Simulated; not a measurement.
# Mo/GaN/TaN: conductance against the thickness of the layer, part 8 of 10

Aim: the conductance of Mo/GaN/TaN junctions as the barrier thickens. The lower electrode is Mo bcc(001), the upper one TaN rock salt(001); the barrier is GaN zinc blende(001) (Ga and Ga faces). In the first transport cell, after relaxation, the nearest pair of electrode and barrier is Mo–Ga at 2.81 Å, at a slant, at the lower face and Ta–Ga at 2.73 Å, at a slant, at the upper one. All share a net of side 3.217 Å, which strains the lower electrode by +2.1 %, the upper one by +2.9 % and the barrier by +0.0 %, against typed lattice constants near PBE's. The first steps treat the bulk electrodes alone.

PBE DFT, plane waves, PAW files (the session's first sound run).

So far, transmission at the Fermi level (a spin, zone mean): step 5 (the open system: T(E)) 0.00105; step 6 (40 atoms, atomic planes in the barrier 5, gap between the …) 0.0345; step 7 (42 atoms, atomic planes in the barrier 7, gap between the …) 0.00556; step 9 (46 atoms, atomic planes in the barrier 11, gap between the …) 3.2e-4.

### Step 11. Conductance on a fine mesh, 50 atoms

Level of this step: PBE DFT, plane waves, PAW files; ballistic transmission by layer matching between semi-infinite leads.

System of this step: Mo/GaN/TaN. The cell holds 50 atoms: 11 Mo, 8 Ga, 19 N and 12 Ta. Its edges and angles: a = 3.217 Å, b = 3.217 Å, c = 73.798 Å, α = 90.0°, β = 90.0°, γ = 90.0°. Regions: left electrode, 11 atoms (11 Mo); barrier, 15 atoms (8 Ga and 7 N); right electrode, 24 atoms (12 N and 12 Ta). Vacuum lies along c.

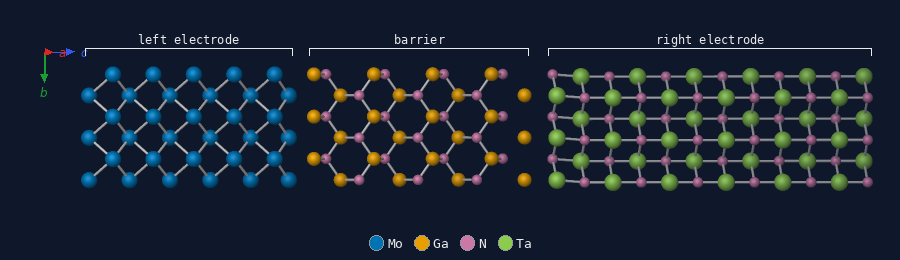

The cell of this step (molybdenum blue, gallium orange, nitrogen pink, tantalum green). Bonds to atoms that aren't drawn are left out. 1×3×1 cells are drawn.

Barrier layers are added or taken out in the middle, and the relaxed faces stay.

Input file input.yaml:

```yaml
crystal:
  lattice:
    - [3.217, 0.0, 0.0]
    - [0.0, 3.217, 0.0]
    - [0.0, 0.0, 73.79768861]
  atoms:
    - { symbol: Mo, position: [0.03145481, 0.67857205, 0.0948539193] }
    - { symbol: Mo, position: [0.53145481, 0.17857205, 0.1160144986] }
    - { symbol: Mo, position: [0.03145481, 0.67857205, 0.1371750778] }
    - { symbol: Mo, position: [0.53145481, 0.17857205, 0.1583356571] }
    - { symbol: Mo, position: [0.03145481, 0.67857205, 0.1794962363] }
    - { symbol: Mo, position: [0.53145481, 0.17857205, 0.2006568156] }
    - { symbol: Mo, position: [0.03145481, 0.67857205, 0.2218173948] }
    - { symbol: Mo, position: [0.53145481, 0.17857205, 0.2429779741] }
    - { symbol: Mo, position: [0.03145481, 0.67857205, 0.2641385533] }
    - { symbol: Mo, position: [0.53145481, 0.17857205, 0.2852991326] }
    - { symbol: Mo, position: [0.03154349, 0.67832589, 0.3039330913] }
    - { symbol: Ga, position: [0.53188234, 0.17795848, 0.3263931457] }
    - { symbol: "N", position: [0.03199695, 0.17731485, 0.3429366009] }
    - { symbol: Ga, position: [0.03226836, 0.67726766, 0.3582874633] }
    - { symbol: "N", position: [0.53236156, 0.67692438, 0.3737743064] }
    - { symbol: Ga, position: [0.53227641, 0.17684642, 0.3891371122] }
    - { symbol: "N", position: [0.03236156, 0.17692438, 0.4045874452] }
    - { symbol: Ga, position: [0.03227641, 0.67684642, 0.419950251] }
    - { symbol: "N", position: [0.53236156, 0.67692438, 0.435400584] }
    - { symbol: Ga, position: [0.53227641, 0.17684642, 0.4507633898] }
    - { symbol: "N", position: [0.03236156, 0.17692438, 0.4662137228] }
    - { symbol: Ga, position: [0.03227641, 0.67684642, 0.4815765286] }
    - { symbol: "N", position: [0.53261228, 0.67650631, 0.4970268616] }
    - { symbol: Ga, position: [0.52906163, 0.17636645, 0.5123829024] }
    - { symbol: "N", position: [0.0341895, 0.17582422, 0.5279212194] }
    - { symbol: Ga, position: [0.96025855, 0.67505346, 0.5436574718] }
    - { symbol: "N", position: [0.23891474, 0.18617268, 0.5786249671] }
    - { symbol: Ta, position: [0.73660487, 0.68515706, 0.5793335805] }
    - { symbol: "N", position: [0.67818251, 0.73889152, 0.6087971138] }
    - { symbol: Ta, position: [0.17818251, 0.23889152, 0.6087971138] }
    - { symbol: "N", position: [0.17818251, 0.23889152, 0.6384320105] }
    - { symbol: Ta, position: [0.67818251, 0.73889152, 0.6384320105] }
    - { symbol: "N", position: [0.67818251, 0.73889152, 0.6680669072] }
    - { symbol: Ta, position: [0.17818251, 0.23889152, 0.6680669072] }
    - { symbol: "N", position: [0.17818251, 0.23889152, 0.6977018039] }
    - { symbol: Ta, position: [0.67818251, 0.73889152, 0.6977018039] }
    - { symbol: "N", position: [0.67818251, 0.73889152, 0.7273367006] }
    - { symbol: Ta, position: [0.17818251, 0.23889152, 0.7273367006] }
    - { symbol: "N", position: [0.17818251, 0.23889152, 0.7569715973] }
    - { symbol: Ta, position: [0.67818251, 0.73889152, 0.7569715973] }
    - { symbol: "N", position: [0.67818251, 0.73889152, 0.7866064939] }
    - { symbol: Ta, position: [0.17818251, 0.23889152, 0.7866064939] }
    - { symbol: "N", position: [0.17818251, 0.23889152, 0.8162413906] }
    - { symbol: Ta, position: [0.67818251, 0.73889152, 0.8162413906] }
    - { symbol: "N", position: [0.67818251, 0.73889152, 0.8458762873] }
    - { symbol: Ta, position: [0.17818251, 0.23889152, 0.8458762873] }
    - { symbol: "N", position: [0.17818251, 0.23889152, 0.875511184] }
    - { symbol: Ta, position: [0.67818251, 0.73889152, 0.875511184] }
    - { symbol: "N", position: [0.67818251, 0.73889152, 0.9051460807] }
    - { symbol: Ta, position: [0.17818251, 0.23889152, 0.9051460807] }
kpoints:
  mp_grid: { grid: [8, 8, 1] }
scf:
  occupations: { method: fermi_dirac, width: 0.1 }
  max_iter: 150
hamiltonian:
  xc: pbe
output:
  transmission:
    kmesh: [26, 26]
    e_range: [-0.26, 0.27]
    de: 0.0375
    leads: [[4, 5], [38, 40]]
```

Command:

```bash
dft run input.yaml --threads 8 --pin off --max-ram 24576MiB --backend cpu --events-out ev --progress --plain --runs-dir out
```

Numbers of over 12 decimals in the logs are rounded to 6 here.

Output:

```text
Engine: dft, aarch64-unknown-linux-gnu
Pseudopotentials: kind: paw
Pseudopotential: Mo, paw, valence charge 14, recommended cutoff 420 eV (normal), Mo.paw
Pseudopotential: Ga, paw, valence charge 13, recommended cutoff 420 eV (normal), Ga.paw
Pseudopotential: N, paw, valence charge 5, recommended cutoff 420 eV (normal), N.paw
Pseudopotential: Ta, paw, valence charge 13, recommended cutoff 420 eV (normal), Ta.paw
Functional definition: PBE
  parameter kappa = 0.804
  parameter beta = 0.066725
  exchange = pbe_x(kappa = kappa, mu = beta*pi^2/3)
  correlation = pbe_c(beta = beta)
Crystal: 50 atoms, lattice volume = 763.739 Å³
Basis set: ecut = 420 eV, 14951 PW (Γ)
Bands: 306, of which v1, the nominal top of the filled ones, is band 255 counted from 1 (254 counted from 0)
Symmetry: 1 space group operations
Space group: P1 (ITA 1), of the structure as read, at distance tolerance 9.1e-5 Å
k-points: 34 of 64 (time reversal used)
Non-local potential: Mo, projectors of the file, l = 0: 3, l = 1: 2, l = 2: 2, l = 3: 1
Non-local potential: Ga, projectors of the file, l = 0: 2, l = 1: 2, l = 2: 3, l = 3: 1
Non-local potential: N, projectors of the file, l = 0: 2, l = 1: 2, l = 2: 1
Non-local potential: Ta, projectors of the file, l = 0: 3, l = 1: 2, l = 2: 2, l = 3: 1
PAW form: soft (Blöchl's): semilocal exchange-correlation on the pseudo side does not see the compensation charge
PAW one-centre angular grid: Mo, 590 points (default); XC on 64 Gauss nodes
PAW one-centre angular grid: Ga, 590 points (default); XC on 64 Gauss nodes
PAW one-centre angular grid: N, 110 points (default); XC on 64 Gauss nodes
PAW one-centre angular grid: Ta, 590 points (default); XC on 64 Gauss nodes
Initial density: superposition of atomic densities (neutral atoms: chi_scale 0, normalization atom), corrected by the library's trained network
Initial wavefunctions: pseudopotential atomic-orbital guess
Functional: x = pbe(κ = 0.804, μ = 0.219515), c = pbe(β = 0.066725)
SCF iter   1: F=—  HF=-211283.466216 eV  |F-HF|=—  |Δ(HF+E_count)|=         —  Δρ=7.61e-3  dr2=6.84e1  ethr=1.77e-3  ⟨swp⟩=7.9  Hψ=46879  notcnv=0
preconditioner: auto → LDOS  [metal: Δε(μ)=0.006 eV  Ē_g=9.838 eV  σ=0.100 eV  W_gap=0.02  n_scr=214 (ndim 8)  ℏωp=24.2 eV  f_vac=0.148  D(μ)=21.98/eV (n_scr^D=160)  β→1.0]
SCF iter   2: F=—  HF=-211283.290793 eV  |F-HF|=—  |Δ(HF+E_count)|=   1.75e-1  Δρ=3.05e-3  dr2=1.17e0  ethr=1.77e-3  ⟨swp⟩=1.2  Hψ=11979  notcnv=0  defer=1
SCF iter   3: F=—  HF=-211283.289372 eV  |F-HF|=—  |Δ(HF+E_count)|=   1.42e-3  Δρ=2.19e-3  dr2=1.49e-1  ethr=2.30e-4  ⟨swp⟩=2.1  Hψ=15800  notcnv=0  defer=4
SCF iter   4: F=—  HF=-211283.276160 eV  |F-HF|=—  |Δ(HF+E_count)|=   1.32e-2  Δρ=6.98e-4  dr2=3.50e-2  ethr=2.92e-5  ⟨swp⟩=2.4  Hψ=17872  notcnv=0  defer=1
SCF iter   5: F=—  HF=-211283.273289 eV  |F-HF|=—  |Δ(HF+E_count)|=   2.87e-3  Δρ=2.61e-4  dr2=8.56e-3  ethr=6.88e-6  ⟨swp⟩=2.3  Hψ=14141  notcnv=0  defer=1
SCF iter   6: F=—  HF=-211283.273241 eV  |F-HF|=—  |Δ(HF+E_count)|=   4.77e-5  Δρ=1.13e-4  dr2=2.18e-3  ethr=1.68e-6  ⟨swp⟩=2.0  Hψ=13377  notcnv=0  defer=1
SCF iter   7: F=—  HF=-211283.273241 eV  |F-HF|=—  |Δ(HF+E_count)|=   1.46e-7  Δρ=4.87e-5  dr2=4.14e-4  ethr=4.27e-7  ⟨swp⟩=2.0  Hψ=13068  notcnv=0  defer=1
SCF iter   8: F=—  HF=-211283.273238 eV  |F-HF|=—  |Δ(HF+E_count)|=   3.40e-6  Δρ=1.76e-5  dr2=3.19e-5  ethr=8.13e-8  ⟨swp⟩=2.0  Hψ=13147  notcnv=0  defer=1
SCF iter   9: F=—  HF=-211283.273233 eV  |F-HF|=—  |Δ(HF+E_count)|=   4.30e-6  Δρ=1.02e-5  dr2=4.66e-6  ethr=6.27e-9  ⟨swp⟩=2.5  Hψ=14721  notcnv=0  defer=1
SCF iter  10: F=—  HF=-211283.273233 eV  |F-HF|=—  |Δ(HF+E_count)|=   9.37e-9  Δρ=5.48e-6  dr2=1.94e-6  ethr=9.16e-10  ⟨swp⟩=2.8  Hψ=14806  notcnv=0  defer=1
SCF iter  11: F=—  HF=-211283.273234 eV  |F-HF|=—  |Δ(HF+E_count)|=   1.01e-7  Δρ=2.39e-6  dr2=4.11e-7  ethr=3.81e-10  ⟨swp⟩=2.1  Hψ=12638  notcnv=0  defer=1
SCF iter  12: F=-211283.273234 eV  HF=-211283.273234 eV  |F-HF|=4.95e-8  |Δ(HF+E_count)|=   1.11e-8  Δρ=1.54e-6  dr2=6.92e-8  ethr=1.96e-11  ⟨swp⟩=7.6  Hψ=28003  notcnv=0
SCF 1 converged in 12 iterations: F = -211283.273234 eV  dr2 = 6.92e-8
[...]
transmission: 2414 of 24140 steps passed
transmission: 4828 of 24140 steps passed
[...]
transmission: 19312 of 24140 steps passed
WARN: the run was ended behind the SCF: a stop after 20945 completed steps of the transmission. The result of record stands; what else was asked for is given out only as far as it was finished by then, or is formed of that. The run will not end as completed
SCF converged after 12 iterations
Free energy (F): -211283.273234 eV
Harris-Foulkes:  -211283.273234 eV  (|F-HF|=4.95e-8)
Internal energy: -211282.524921 eV  (E = F + TS)
E sigma→0 (E₀):  -211282.899077 eV
Entropy (-TS):   -0.748313 eV (-14.966 meV/atom)
Fermi energy:    13.792206 eV
--- Per-component energies (eV) ---
  E_band       = -3541.682041
  E_kinetic    = 12621.361118
  E_local      = -672375.706636  (includes V_loc(G=0)·N_el)
  E_nonlocal   = 6022.200771
  E_hartree    = 331844.672142
  E_xc         = -6321.223877
  E_vxc        = -6868.089284  (∫ρ·V_xc dr)
  E_paw        = -154323.263550  (= ΣΔE_a)
  E_vpaw       = -6630.777562  (= ΣTr[D̂ρ^β])
  E_aug_tail   = 0.003327  (compensation charges beyond the density's cutoff)
  E_ewald      = 271249.431783
  E_smearing   = -0.748313  (= −TS)
  E_closure    = -0.000000  (closes the sum)
  Σ components = -211283.273234   (vs F -211283.273234, Δ=0.00e0)
--- Band table (eV; the first three rows and the last of 34) ---
  k-point 0: bands = [... 251 lower, 12.7512, 12.7537, 12.8632, 13.0079, 13.0091, 13.0298, 13.1071, 13.1554, ... 47 higher]
  k-point 1: bands = [... 251 lower, 12.6847, 12.9281, 12.9800, 12.9991, 13.0583, 13.1935, 13.2277, 13.3020, ... 47 higher]
  k-point 2: bands = [... 251 lower, 13.1031, 13.1273, 13.2873, 13.3116, 13.3669, 13.4819, 13.5710, 13.6763, ... 47 higher]
  k-point 33: bands = [... 251 lower, 14.0164, 14.2622, 14.3269, 14.6503, 14.6648, 14.7560, 15.0907, 15.1356, ... 47 higher]
Error: SIGTERM received: cancelled by the caller after 20945 completed steps of the transmission, in an analysis behind the self-consistent cycle: that cycle's result was reported, and what else the deck asks for behind it is given out only as far as it was finished by then, or is formed of that: a resume of the run directory makes the rest
```

The job ended after 17 min (8 threads of Arm Neoverse V1, shared host; peak memory 11 GiB).

The run was cut off at the time limit after its SCF cycle had converged; no result of it is taken.

The program's message: “Error: SIGTERM received: cancelled by the caller after 20945 completed steps of the transmission, in an analysis behind the self-consistent cycle: that cycle's result was reported, and what else the d …”

(Continued in part 9 of 10.)

[Logs are printed without paths, hosts, clocks, repeated set-up lines and the standing remarks that a program may print on its own settings, such as how far it seeks lower states.]

[Hosts, paths, dates, database ids (printed as entryN), source tags and the programs' standing remarks are cut or masked in the printed files.]
